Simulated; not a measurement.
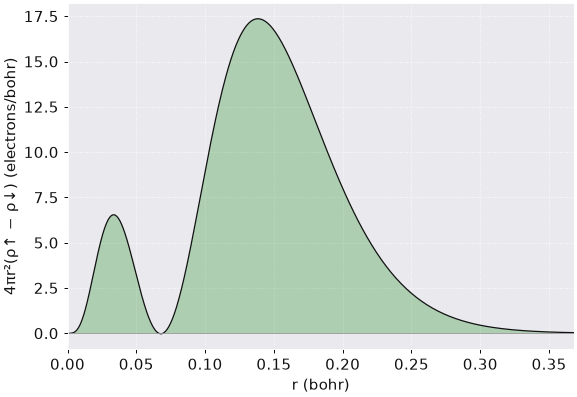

The plutonium ion Pu⁷⁸⁺ in the configuration [Ne] 3s2 3p4 (high spin). All numbers are computed, not measured: non-relativistic Kohn-Sham, TPSS, spin-polarised, spherical densities, point nucleus (the in-house radial solver).

The plot shows the radial spin density.

What does the plot show?

Answer. The curve integrates to 2 unpaired electrons, held by 3p (+2). Its largest value, 17.4 electrons/bohr, lies near r = 0.14 bohr. Regions of the opposite sign are negligible. At the nucleus the spin density is 18.8 bohr⁻³.

Cost: the run behind this took 0.07 s on one thread (processor not recorded).
